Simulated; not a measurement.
# YZn3: a trial structure relaxed, part 2 of 3

Aim: relax YZn3 from this start, A15 type (Pm-3n, No. 223), and see where it ends.

DFT PBE, scalar-relativistic, plane waves, PAW. Earlier steps stand in the parts before.

### 3 Relaxing cell and atoms

input.yaml reads:

```yaml
crystal:
  lattice:
    - [5.3347142876, 0.0, 0.0]
    - [0.0, 5.3347142876, 0.0]
    - [0.0, 0.0, 5.3347142876]
  atoms:
    - { symbol: "Y", position: [0.0, 0.0, 0.0] }
    - { symbol: "Y", position: [0.5, 0.5, 0.5] }
    - { symbol: Zn, position: [0.0, 0.5, 0.25] }
    - { symbol: Zn, position: [0.0, 0.5, 0.75] }
    - { symbol: Zn, position: [0.25, 0.0, 0.5] }
    - { symbol: Zn, position: [0.75, 0.0, 0.5] }
    - { symbol: Zn, position: [0.5, 0.75, 0.0] }
    - { symbol: Zn, position: [0.5, 0.25, 0.0] }
basis:
  ecutwfc: 420
kpoints:
  mp_grid: { grid: [8, 8, 8] }
hamiltonian:
  xc: pbe
scf:
  occupations: { method: gaussian, width: 0.1 }
output:
  forces: true
  stress: true
  eigenvalues: true
relax:
  adjacent_minimum: "off"
  f_tol: 0.01
  max_steps: 80
  cell: { stress_tol: 0.05 }
```

Run with:

```console
dft run input.yaml --threads 1 --pin off --max-ram 2560MiB --backend cpu --events-out ev --progress --plain --runs-dir out
```

The program printed:

```text
Warning: RAYON_NUM_THREADS=1 ignored (pool sized by the plan → 1); use --threads N
Engine: dft, aarch64-unknown-linux-gnu
Pseudopotentials: kind: paw
Pseudopotential: Y, paw, valence charge 11, recommended cutoff 420 eV (normal), Y.paw
Pseudopotential: Zn, paw, valence charge 12, recommended cutoff 420 eV (normal), Zn.paw
Functional definition: PBE
  parameter kappa = 0.804
  parameter beta = 0.06672455060314922
  exchange = pbe_x(kappa = kappa, mu = beta*pi^2/3)
  correlation = pbe_c(beta = beta)
Crystal: 8 atoms, lattice volume = 151.822 Å³
Basis set: ecut = 420 eV, 2945 PW (Γ), exchange–correlation on 72×72×72 points (8 copies of the dense FFT grid, shifted against one another)
Bands: 57, of which v1, the nominal top of the filled ones, is band 47 counted from 1 (46 counted from 0)
Symmetry: 48 space group operations
Space group: Pm-3n (ITA 223), of the structure as read, at distance tolerance 5.3e-5 Å
k-points: 35 of 512
Non-local potential: Y, projectors of the file, l = 0: 3, l = 1: 2, l = 2: 2, l = 3: 1
Non-local potential: Zn, projectors of the file, l = 0: 2, l = 1: 2, l = 2: 3, l = 3: 1
PAW form: soft (Blöchl's): semilocal exchange-correlation on the pseudo side does not see the compensation charge
PAW one-centre angular grid: Y, 590 points (default); XC on 64 Gauss nodes
PAW one-centre angular grid: Zn, 590 points (default); XC on 64 Gauss nodes
Initial density: superposition of atomic densities (neutral atoms: chi_scale 0, normalization atom), corrected by the library's trained network
Initial wavefunctions: pseudopotential atomic-orbital guess
Functional: x = pbe(κ = 0.804, μ = 0.2195149727645171), c = pbe(β = 0.06672455060314922)
SCF iter   1: F=—  HF=-27612.084278 eV  |F-HF|=—  |Δ(HF+E_count)|=         —  Δρ=2.35e-3  dr2=1.49e-2  ethr=1.77e-3  ⟨swp⟩=6.7  Hψ=8270  notcnv=0
preconditioner: auto → Kerker (q_TF=auto, 2.519 Å⁻¹)  [metal: Δε(μ)=0.033 eV  Ē_g=10.456 eV  σ=0.100 eV  W_gap=0.19  n_scr=32 (ndim 8)  ℏωp=28.6 eV  f_vac=0.000  D(μ)=6.51/eV (n_scr^D=56)]
SCF iter   2: F=—  HF=-27612.082391 eV  |F-HF|=—  |Δ(HF+E_count)|=   1.89e-3  Δρ=1.49e-3  dr2=5.70e-3  ethr=1.58e-5  ⟨swp⟩=1.6  Hψ=2561  notcnv=0
SCF iter   3: F=—  HF=-27612.081817 eV  |F-HF|=—  |Δ(HF+E_count)|=   5.74e-4  Δρ=8.82e-4  dr2=7.60e-4  ethr=6.07e-6  ⟨swp⟩=2.0  Hψ=3278  notcnv=0
SCF iter   4: F=—  HF=-27612.081385 eV  |F-HF|=—  |Δ(HF+E_count)|=   4.32e-4  Δρ=2.14e-4  dr2=6.08e-5  ethr=8.08e-7  ⟨swp⟩=2.0  Hψ=3284  notcnv=0
SCF iter   5: F=—  HF=-27612.081404 eV  |F-HF|=—  |Δ(HF+E_count)|=   1.86e-5  Δρ=4.48e-5  dr2=3.30e-6  ethr=6.47e-8  ⟨swp⟩=3.0  Hψ=3775  notcnv=0
SCF iter   6: F=—  HF=-27612.081404 eV  |F-HF|=—  |Δ(HF+E_count)|=   8.62e-8  Δρ=1.64e-5  dr2=3.09e-7  ethr=3.51e-9  ⟨swp⟩=2.0  Hψ=3219  notcnv=0
SCF iter   7: F=-27612.081404 eV  HF=-27612.081404 eV  |F-HF|=7.70e-9  |Δ(HF+E_count)|=   9.81e-8  Δρ=4.28e-6  dr2=2.14e-8  ethr=1.06e-10  ⟨swp⟩=9.0  Hψ=8801  notcnv=0
SCF 1 converged in 7 iterations: F = -27612.081404 eV  dr2 = 2.14e-8
relax step   1: F+E_penalty+E_count = -27612.08140413 eV  Δ(F+E_penalty+E_count) = +0.000e0 eV  max|allowed force component| = 1.791e-17 eV/Å  Δτ_max = 0.0000 Å  P = +3.417 GPa  Ω = 151.822 Å³  (7 SCF iters, dr2 threshold 1.00e-7 eV, accepted)
Crystal: 8 atoms, lattice volume = 165.137 Å³
Basis set: ecut = 420 eV, 3239 PW (Γ), exchange–correlation on 72×72×72 points (8 copies of the dense FFT grid, shifted against one another)
Initial density: handed on by an earlier stage of this run
Initial wavefunctions: those handed on with the density
iter 1 solved again at ethr=1.76e-4 eV; its pass at ethr=3.10e-3 eV (dr2=1.65e-1 eV) is discarded
SCF iter   1: F=—  HF=-27612.200232 eV  |F-HF|=—  |Δ(HF+E_count)|=         —  Δρ=8.90e-3  dr2=1.75e-1  ethr=1.76e-4  ⟨swp⟩=1.9  Hψ=10232  notcnv=0
preconditioner: auto → Kerker (q_TF=auto, 2.484 Å⁻¹)  [metal: Δε(μ)=0.004 eV  Ē_g=10.434 eV  σ=0.100 eV  W_gap=0.02  n_scr=32 (ndim 8)  ℏωp=27.4 eV  f_vac=0.000  D(μ)=6.11/eV (n_scr^D=56)]
SCF iter   2: F=—  HF=-27612.160702 eV  |F-HF|=—  |Δ(HF+E_count)|=   3.95e-2  Δρ=2.68e-3  dr2=2.79e-2  ethr=1.76e-4  ⟨swp⟩=2.0  Hψ=3690  notcnv=0
SCF iter   3: F=—  HF=-27612.149134 eV  |F-HF|=—  |Δ(HF+E_count)|=   1.16e-2  Δρ=2.27e-3  dr2=1.79e-2  ethr=2.97e-5  ⟨swp⟩=2.0  Hψ=3381  notcnv=0
SCF iter   4: F=—  HF=-27612.143458 eV  |F-HF|=—  |Δ(HF+E_count)|=   5.68e-3  Δρ=7.04e-4  dr2=3.71e-4  ethr=1.90e-5  ⟨swp⟩=2.1  Hψ=3222  notcnv=0
SCF iter   5: F=—  HF=-27612.143855 eV  |F-HF|=—  |Δ(HF+E_count)|=   3.97e-4  Δρ=1.32e-4  dr2=7.38e-5  ethr=3.94e-7  ⟨swp⟩=2.0  Hψ=3469  notcnv=0
SCF iter   6: F=—  HF=-27612.143836 eV  |F-HF|=—  |Δ(HF+E_count)|=   1.91e-5  Δρ=2.86e-5  dr2=6.70e-7  ethr=8.51e-10  ⟨swp⟩=9.4  Hψ=11625  notcnv=0
SCF iter   7: F=-27612.143837 eV  HF=-27612.143837 eV  |F-HF|=3.43e-9  |Δ(HF+E_count)|=   1.29e-6  Δρ=1.20e-5  dr2=1.93e-7  ethr=7.12e-10  ⟨swp⟩=5.1  Hψ=7714  notcnv=0
SCF 2 converged in 7 iterations: F = -27612.143837 eV  dr2 = 1.93e-7
relax step   2: F+E_penalty+E_count = -27612.14383687 eV  Δ(F+E_penalty+E_count) = -6.243e-2 eV  max|allowed force component| = 1.735e-17 eV/Å  Δτ_max = 0.0000 Å  P = -1.457 GPa  Ω = 165.137 Å³  energy of the carried Pulay correction = -4.068e-3 eV  (7 SCF iters, dr2 threshold 8.00e-7 eV, accepted)
Crystal: 8 atoms, lattice volume = 160.918 Å³
Basis set: ecut = 420 eV, 3119 PW (Γ), exchange–correlation on 72×72×72 points (8 copies of the dense FFT grid, shifted against one another)
iter 1 solved again at ethr=1.49e-5 eV; its pass at ethr=3.10e-3 eV (dr2=1.40e-2 eV) is discarded
SCF iter   1: F=—  HF=-27612.171079 eV  |F-HF|=—  |Δ(HF+E_count)|=         —  Δρ=2.66e-3  dr2=1.49e-2  ethr=1.49e-5  ⟨swp⟩=2.0  Hψ=9098  notcnv=0
preconditioner: auto → Kerker (q_TF=auto, 2.494 Å⁻¹)  [metal: Δε(μ)=0.013 eV  Ē_g=10.250 eV  σ=0.100 eV  W_gap=0.07  n_scr=32 (ndim 8)  ℏωp=27.8 eV  f_vac=0.000  D(μ)=6.57/eV (n_scr^D=56)]
SCF iter   2: F=—  HF=-27612.167822 eV  |F-HF|=—  |Δ(HF+E_count)|=   3.26e-3  Δρ=7.85e-4  dr2=2.15e-3  ethr=1.49e-5  ⟨swp⟩=2.0  Hψ=3315  notcnv=0
SCF iter   3: F=—  HF=-27612.166869 eV  |F-HF|=—  |Δ(HF+E_count)|=   9.53e-4  Δρ=6.71e-4  dr2=1.46e-3  ethr=2.28e-6  ⟨swp⟩=2.0  Hψ=3283  notcnv=0
SCF iter   4: F=—  HF=-27612.166395 eV  |F-HF|=—  |Δ(HF+E_count)|=   4.74e-4  Δρ=1.93e-4  dr2=2.99e-5  ethr=1.56e-6  ⟨swp⟩=2.1  Hψ=3279  notcnv=0
SCF iter   5: F=—  HF=-27612.166511 eV  |F-HF|=—  |Δ(HF+E_count)|=   1.16e-4  Δρ=3.73e-5  dr2=2.66e-6  ethr=3.18e-8  ⟨swp⟩=2.0  Hψ=3307  notcnv=0
SCF iter   6: F=-27612.166511 eV  HF=-27612.166511 eV  |F-HF|=3.00e-8  |Δ(HF+E_count)|=   2.37e-7  Δρ=9.75e-6  dr2=7.72e-8  ethr=8.51e-10  ⟨swp⟩=7.7  Hψ=8888  notcnv=0
SCF 3 converged in 6 iterations: F = -27612.166511 eV  dr2 = 7.72e-8
relax step   3: F+E_penalty+E_count = -27612.16651103 eV  Δ(F+E_penalty+E_count) = -2.267e-2 eV  max|allowed force component| = 2.862e-17 eV/Å  Δτ_max = 0.0000 Å  P = -0.139 GPa  Ω = 160.918 Å³  energy of the carried Pulay correction = -2.816e-3 eV  (6 SCF iters, dr2 threshold 8.00e-7 eV, accepted)
Crystal: 8 atoms, lattice volume = 160.485 Å³
iter 1 solved again at ethr=1.49e-7 eV; its pass at ethr=3.10e-3 eV (dr2=1.40e-4 eV) is discarded
SCF iter   1: F=—  HF=-27612.166788 eV  |F-HF|=—  |Δ(HF+E_count)|=         —  Δρ=2.86e-4  dr2=1.71e-4  ethr=1.49e-7  ⟨swp⟩=2.0  Hψ=8449  notcnv=0
preconditioner: auto → Kerker (q_TF=auto, 2.496 Å⁻¹)  [metal: Δε(μ)=0.015 eV  Ē_g=10.309 eV  σ=0.100 eV  W_gap=0.08  n_scr=32 (ndim 8)  ℏωp=27.8 eV  f_vac=0.000  D(μ)=6.51/eV (n_scr^D=56)]
SCF iter   2: F=—  HF=-27612.166755 eV  |F-HF|=—  |Δ(HF+E_count)|=   3.31e-5  Δρ=8.16e-5  dr2=2.64e-5  ethr=1.49e-7  ⟨swp⟩=2.0  Hψ=3323  notcnv=0
SCF iter   3: F=—  HF=-27612.166827 eV  |F-HF|=—  |Δ(HF+E_count)|=   7.20e-5  Δρ=7.40e-5  dr2=1.68e-5  ethr=2.81e-8  ⟨swp⟩=2.0  Hψ=3302  notcnv=0
SCF iter   4: F=—  HF=-27612.166821 eV  |F-HF|=—  |Δ(HF+E_count)|=   5.40e-6  Δρ=2.31e-5  dr2=4.08e-7  ethr=1.78e-8  ⟨swp⟩=2.2  Hψ=3301  notcnv=0
SCF iter   5: F=-27612.166821 eV  HF=-27612.166821 eV  |F-HF|=2.27e-8  |Δ(HF+E_count)|=   2.76e-7  Δρ=3.18e-6  dr2=3.21e-8  ethr=5.17e-11  ⟨swp⟩=4.0  Hψ=9035  notcnv=0
SCF 4 converged in 5 iterations: F = -27612.166821 eV  dr2 = 3.21e-8
relax step   4: F+E_penalty+E_count = -27612.16682136 eV  Δ(F+E_penalty+E_count) = -3.103e-4 eV  max|allowed force component| = 3.267e-17 eV/Å  Δτ_max = 0.0000 Å  P = +0.007 GPa  Ω = 160.485 Å³  energy of the carried Pulay correction = -2.686e-3 eV  (5 SCF iters, dr2 threshold 4.86e-8 eV, accepted)
Basis set: ecut = 420 eV, 3119 PW (Γ), exchange–correlation on 80×80×80 points (8 copies of the dense FFT grid, shifted against one another)
Initial wavefunctions: pseudopotential atomic-orbital guess (no wavefunctions were taken with the density)
iter 1 solved again at ethr=2.17e-8 eV; its pass at ethr=3.10e-3 eV (dr2=2.04e-5 eV) is discarded
SCF iter   1: F=—  HF=-27612.167403 eV  |F-HF|=—  |Δ(HF+E_count)|=         —  Δρ=5.19e-4  dr2=1.06e-5  ethr=2.17e-8  ⟨swp⟩=3.1  Hψ=13628  notcnv=0
preconditioner: auto → Kerker (q_TF=auto, 2.496 Å⁻¹)  [metal: Δε(μ)=0.015 eV  Ē_g=10.315 eV  σ=0.100 eV  W_gap=0.08  n_scr=32 (ndim 8)  ℏωp=27.8 eV  f_vac=0.000  D(μ)=6.50/eV (n_scr^D=56)]
SCF iter   2: F=—  HF=-27612.168999 eV  |F-HF|=—  |Δ(HF+E_count)|=   1.60e-3  Δρ=2.85e-4  dr2=1.32e-5  ethr=1.13e-8  ⟨swp⟩=2.0  Hψ=3355  notcnv=0
SCF iter   3: F=—  HF=-27612.169432 eV  |F-HF|=—  |Δ(HF+E_count)|=   4.32e-4  Δρ=1.11e-4  dr2=6.25e-7  ethr=1.13e-8  ⟨swp⟩=2.0  Hψ=3095  notcnv=0
SCF iter   4: F=—  HF=-27612.169521 eV  |F-HF|=—  |Δ(HF+E_count)|=   8.96e-5  Δρ=7.87e-6  dr2=1.66e-8  ethr=6.65e-10  ⟨swp⟩=2.0  Hψ=3371  notcnv=0
SCF iter   5: F=—  HF=-27612.169522 eV  |F-HF|=—  |Δ(HF+E_count)|=   3.51e-7  Δρ=3.11e-6  dr2=2.99e-9  ethr=1.77e-11  ⟨swp⟩=2.0  Hψ=3306  notcnv=0
SCF iter   6: F=-27612.169522 eV  HF=-27612.169522 eV  |F-HF|=5.82e-11  |Δ(HF+E_count)|=   4.09e-8  Δρ=1.56e-7  dr2=2.43e-11  ethr=1.00e-12  ⟨swp⟩=3.2  Hψ=8818  notcnv=0
SCF 5 converged in 6 iterations: F = -27612.169522 eV  dr2 = 2.43e-11
relax step   5: F+E_penalty+E_count = -27612.16952180 eV  Δ(F+E_penalty+E_count) = -2.700e-3 eV  max|allowed force component| = 2.747e-17 eV/Å  Δτ_max = 0.0000 Å  P = +0.008 GPa  Ω = 160.485 Å³  stress off target by 7.61e-3 GPa  SCF on the basis re-selected at this cell (its energy is not comparable with the rows above)  (6 SCF iters)
basis re-selected at this cell: Δ(F+E_penalty+E_count) = -2.700e-3 eV, ΔP = +0.001 GPa vs the last step (what re-selecting the basis moved, of the pressure what is left beyond the Pulay correction that the steps carried, after the strain that the cell walked since its last selection, with what the two solves' SCF thresholds leave and, on support functions, any second-order correction that the steps lacked; it is no measure of the basis error at this ecutwfc). The dense FFT grid was sized anew with the basis: this SCF ran on 40×40×40 points, the steps before it on 36×36×36, so part of this shift can come from that change (see relax.cell in the input reference). This SCF's stress stands 7.61e-3 GPa from its target on what of the cell is left free (relax.cell.stress_tol is 5.00e-2 GPa) and its largest allowed force component is 2.75e-17 eV/Å (relax.f_tol is 1.00e-2 eV/Å): within both
SCF converged after 6 iterations
Free energy (F): -27612.169522 eV
Harris-Foulkes:  -27612.169522 eV  (|F-HF|=5.82e-11)
Internal energy: -27612.137013 eV  (E = F + TS)
E sigma→0 (E₀):  -27612.153267 eV
Entropy (-TS):   -0.032509 eV (-4.064 meV/atom)
Fermi energy:    9.908056 eV
--- Per-component energies (eV) ---
  E_band       = 2.980310
  E_kinetic    = 1394.902821
  E_local      = -11129.302248  (includes V_loc(G=0)·N_el)
  E_nonlocal   = 3759.131553
  E_hartree    = 4569.621858
  E_xc         = -1172.155068
  E_vxc        = -712.117397  (∫ρ·V_xc dr)
  E_paw        = -16594.609100  (= ΣΔE_a)
  E_vpaw       = -2448.875919  (= ΣTr[D̂ρ^β])
  E_aug_tail   = -0.002003  (compensation charges beyond the density's cutoff)
  E_ewald      = -8439.724827
  E_smearing   = -0.032509  (= −TS)
  E_closure    = -0.000000  (closes the sum)
  Σ components = -27612.169522   (vs F -27612.169522, Δ=0.00e0)
--- Forces (eV/Å), atoms counted from 1 ---
  atom   1  Y      0.00000000    -0.00000000     0.00000000
  atom   2  Y      0.00000000    -0.00000000     0.00000000
  atom   3  Zn    -0.00000000    -0.00000000     0.00000000
  atom   4  Zn     0.00000000     0.00000000    -0.00000000
  atom   5  Zn    -0.00000000    -0.00000000    -0.00000000
  atom   6  Zn     0.00000000     0.00000000    -0.00000000
  atom   7  Zn     0.00000000     0.00000000    -0.00000000
  atom   8  Zn     0.00000000    -0.00000000    -0.00000000
  max |Σ_I F_I| component: 6.94e-18 eV/Å
--- Stress (GPa, compression-positive) ---
        0.007610       0.000000      -0.000000
        0.000000       0.007610      -0.000000
       -0.000000      -0.000000       0.007610
  P = ⅓ Tr σ = 0.0076 GPa (0.076 kbar)
--- Band table (eV; the first three rows and the last of 35) ---
  k-point 0: bands = ["-32.9123", "-32.9100", "-12.9711", "-12.9711", "-12.9711", "-12.9462", "-12.9462", "-12.9462", "1.6846", "2.2663", "2.2663", "2.4536", "2.4791", "2.4791", "2.4791", "2.6406", "2.6604", "2.6604", "2.6604", "2.6623", "2.7298", "2.7298", "2.7402", "2.7402", "2.7402", "2.8921", "2.8921", "2.8921", "2.9886", "2.9886", "3.0342", "3.0342", "3.0342", "3.0361", "3.0361", "3.0361", "3.1063", "3.1063", "3.1063", "5.5251", "5.5251", "7.7684", "7.7684", "7.7684", "9.3389", "9.3389", "9.6882", "9.6882", "9.6882", "9.7290", "11.7445", "11.7445", "11.7445", "11.7608", "11.7608", "11.7608", "14.3947"]
  k-point 1: bands = ["-32.9122", "-32.9101", "-12.9711", "-12.9700", "-12.9700", "-12.9481", "-12.9470", "-12.9470", "1.7677", "2.2650", "2.2929", "2.4675", "2.4700", "2.4874", "2.4874", "2.6379", "2.6456", "2.6629", "2.6629", "2.6825", "2.7314", "2.7343", "2.7343", "2.7392", "2.7403", "2.8867", "2.8906", "2.8906", "2.9786", "2.9828", "3.0114", "3.0114", "3.0358", "3.0358", "3.0398", "3.0406", "3.0811", "3.1198", "3.1198", "5.3082", "5.5927", "7.7382", "7.7924", "7.7924", "8.8904", "9.4356", "9.4566", "9.4566", "9.7511", "10.1247", "11.6565", "11.8498", "11.8498", "12.1140", "12.1140", "12.2653", "13.3787"]
  k-point 2: bands = ["-32.9120", "-32.9103", "-12.9706", "-12.9671", "-12.9671", "-12.9531", "-12.9495", "-12.9495", "1.9872", "2.2621", "2.3690", "2.4529", "2.5083", "2.5083", "2.5304", "2.5920", "2.6598", "2.6684", "2.6684", "2.7145", "2.7247", "2.7247", "2.7344", "2.7420", "2.7647", "2.8738", "2.8868", "2.8868", "2.9610", "2.9610", "2.9612", "2.9701", "3.0083", "3.0370", "3.0370", "3.0470", "3.0501", "3.1416", "3.1416", "4.7273", "5.7973", "7.8712", "7.8712", "7.9262", "8.1001", "9.0169", "9.0169", "9.6995", "9.9347", "10.8173", "11.3762", "12.0068", "12.1372", "12.1372", "12.9158", "12.9158", "13.2155"]
  k-point 34: bands = ["-32.9109", "-32.9109", "-12.9634", "-12.9634", "-12.9634", "-12.9634", "-12.9634", "-12.9634", "2.6530", "2.6530", "2.6530", "2.6530", "2.6530", "2.6530", "2.6877", "2.6877", "2.6877", "2.6877", "2.6877", "2.6877", "2.7284", "2.7284", "2.7284", "2.7284", "2.7710", "2.7710", "2.8230", "2.8230", "2.8230", "2.8230", "2.8230", "2.8230", "2.9255", "2.9255", "2.9255", "2.9255", "2.9255", "2.9255", "5.4736", "5.4736", "5.4736", "5.4736", "5.4736", "5.4736", "7.7200", "7.7200", "11.1462", "11.1462", "11.1462", "11.1462", "12.3946", "12.3946", "12.3946", "12.3946", "12.3946", "12.3946", "15.1959"]
--- Relaxed structure (4 steps of the walk, 4 accepted, 1 SCFs on fresh bases) ---
  F+E_penalty+E_count = -27612.16952180 eV   max|allowed force component| = 2.747e-17 eV/Å   (the final SCF, on the basis selected at the relaxed cell)
  cell:  # Å, volume = 160.4846 Å³
    - [5.4343105950515795, -5.7777898331617076e-34, -1.861732279574328e-33]
    - [-5.7777898331617076e-34, 5.4343105950515795, -1.2839532962581572e-34]
    - [-1.861732279574328e-33, -1.1234591342258874e-34, 5.4343105950515795]
  atoms:
    - { symbol: Y, position: [1.4995425167173935e-34, -2.9375050742843235e-34, 1.8803040961973582e-35] }
    - { symbol: Y, position: [0.5, 0.5, 0.5] }
    - { symbol: Zn, position: [-6.487049131880904e-36, 0.5, 0.25] }
    - { symbol: Zn, position: [-7.239170770359895e-36, 0.5, 0.7499999999999999] }
    - { symbol: Zn, position: [0.25, -2.204186476767354e-34, 0.5] }
    - { symbol: Zn, position: [0.7499999999999999, -1.4821497038275673e-34, 0.5] }
    - { symbol: Zn, position: [0.5, 0.7499999999999999, -1.6997949029624123e-34] }
    - { symbol: Zn, position: [0.5, 0.25, 2.2563649154368278e-35] }
```

Run time: 93 s. Hardware: 1 thread of Arm Neoverse V2, shared host; peak memory 0.56 GiB.

Relaxation path:

| step | E - E(step 1) (eV/cell) | largest force component (eV/Å) | pressure (GPa) | volume (Å³) |
| --- | --- | --- | --- | --- |
| 1 | 0.0000 | 0.0000 | 3.42 | 151.82 |
| 2 | -0.0624 | 0.0000 | -1.46 | 165.14 |
| 3 | -0.0851 | 0.0000 | -0.14 | 160.92 |
| 4 | -0.0854 | 0.0000 | 0.01 | 160.48 |
| 5 | -0.0881 | 0.0000 | 0.01 | 160.48 |

Step 1 is the start. Step 5 repeats the geometry before it on a plane-wave basis chosen anew for that cell, so its energy need not be comparable with the rows above.

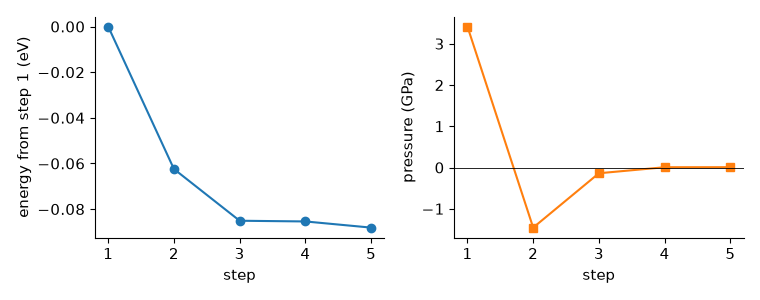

Energy and pressure along the relaxation.

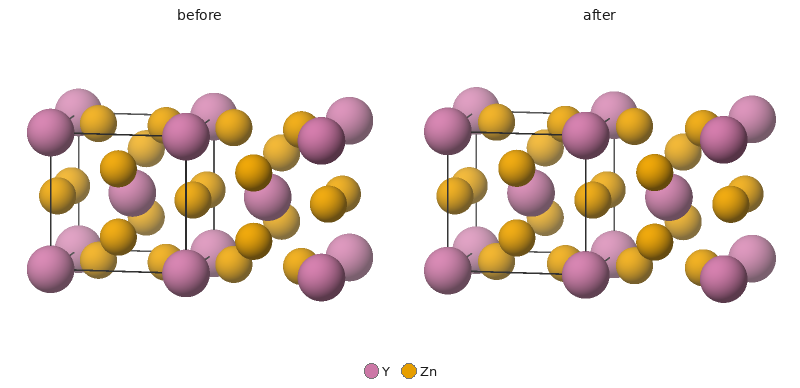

Before and after, at one scale.

|  | before | after | change |
| --- | --- | --- | --- |
| a (Å) | 5.335 | 5.434 | +1.9 % |
| b (Å) | 5.335 | 5.434 | +1.9 % |
| c (Å) | 5.335 | 5.434 | +1.9 % |
| volume (Å³/atom) | 18.98 | 20.06 | +5.7 % |
| shortest distance (Å) | 2.667 | 2.717 | +1.9 % |
| space group (0.01 Å) | Pm-3n | Pm-3n | same |

The run keeps the 48 symmetry operations of the start, so it could not have lowered the symmetry.

[end of part 2 of 3]
